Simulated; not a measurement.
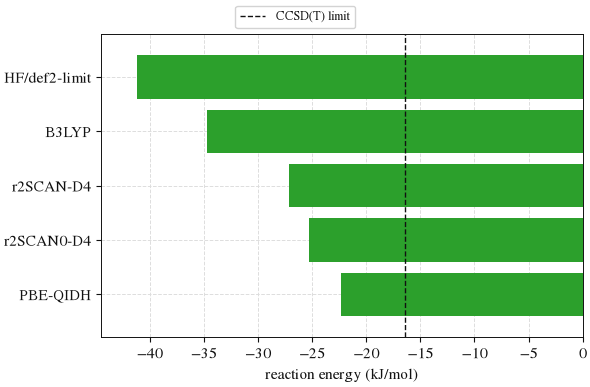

Electronic reaction energy of C₂H₈InNO (C[N](C)[InH][OH]) + H₂O (O) → InH₃O₂ ([OH][InH][OH]) + C₂H₇N (CNC) (SMILES in brackets) at several levels (functionals in def2-TZVPP unless a basis is named), isolated molecules at PBE0-D4 triple-zeta geometries, minima by their frequencies, no zero-point or thermal terms. The line is frozen-core CCSD(T) at the basis limit (MP2 extrapolated from triple and quadruple zeta, plus CCSD(T) less MP2 in a smaller set). PBE-QIDH holds a correlation term that converges slowly with the basis, so part of the distance to the limit is basis error. No dispersion term is added to B3LYP and PBE-QIDH. Core potentials past Kr.

Which level comes closest to the line (CCSD(T) limit), and which misses most?

Answer. Closest PBE-QIDH (−22.4 kJ/mol), against −16.5 kJ/mol; farthest HF/def2-limit (−41.2 kJ/mol).

What do zero-point energy and temperature add?

Answer. Zero-point change 7.5 kJ/mol; at 298.15 K and 1 bar the CCSD(T) limit plus thermal terms gives an enthalpy of reaction of −13.4 and a free energy of −16.9 kJ/mol (harmonic PBE0-D4 modes, ideal gas).

Caveats: outer-core shells are correlated without core-valence functions, which makes the correlated values less sure; spin-orbit coupling is left out, and with In it can shift these values; one conformer of each flexible molecule.
